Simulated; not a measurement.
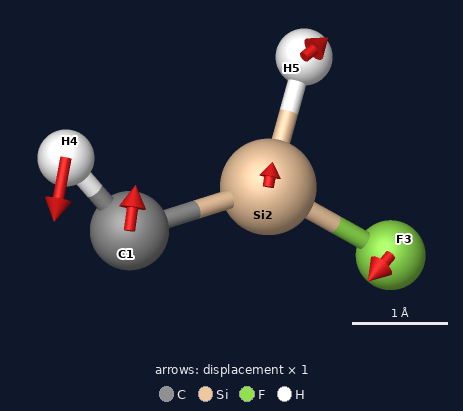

A relaxation of CH2FSi (multiplicity 2). The starting structure is drawn; red arrows show the displacements, at their true length. The two geometries are superimposed by the best rigid fit.

Style: ball-and-stick. Shown at a tilt.

The run was meant to prepare an end point of a later path (torsion) calculation, from a guessed geometry; whether the relaxed structure still is that end point isn't judged here.

Theory: UKS LDA/6-31G.

Input file:
```yaml
crystal:
  periodic: [false, false, false]
  atoms:
    - { symbol: C, position_ang: [-0.89068, -1.01575, -0.17074] }
    - { symbol: Si, position_ang: [0.3977, 0.1491, 0.11633] }
    - { symbol: F, position_ang: [1.92978, 0.16576, 0.67435] }
    - { symbol: H, position_ang: [-1.86662, -0.68033, -0.52467] }
    - { symbol: H, position_ang: [0.26908, 1.56679, -0.12687] }
magnetization:
  spin_polarized: true
  initial_magnetization: 1
basis:
  gaussian: { orbitals: "6-31G" }
hamiltonian:
  xc: lda
relax:
  f_tol: 0.015
  max_steps: 40
```

Run as
```bash
dft run input.yaml --threads 1 --pin off --max-ram 2048MiB --backend cpu --events-out ev --progress --plain --runs-dir out
```

> Atoms of which element are displaced furthest, and by how much?

Hydrogen: up to 0.69 Å, against 0.49 Å for carbon.

> Describe the change and its energy.

The energy falls by 0.608 eV in 7 geometry steps. The largest force component goes from 2.4 to 0.0057 eV/Å. H4 moves most after the best rigid fit: 0.69 Å. By element the largest moves are H 0.69 Å, C 0.49 Å, F 0.40 Å, Si 0.27 Å. Some distances before and after: C1–Si2 1.760 → 1.689 Å, Si2–F3 1.631 → 1.694 Å, Si2–H5 1.444 → 1.497 Å, C1–H4 1.091 → 1.085 Å. Bond angles that change, for instance: Si2–C1–H4 120.3° → 166.8°, C1–Si2–F3 138.6° → 123.5°, F3–Si2–H5 97.5° → 109.4°. Cost: 18 s on 1 thread of Intel(R) Xeon(R) Processor @ 2.50GHz (Skylake/Cascade Lake) (shared host), peak memory 0.13 GiB.

Limits of the set-up: the basis has no polarisation functions, which atoms past neon need.
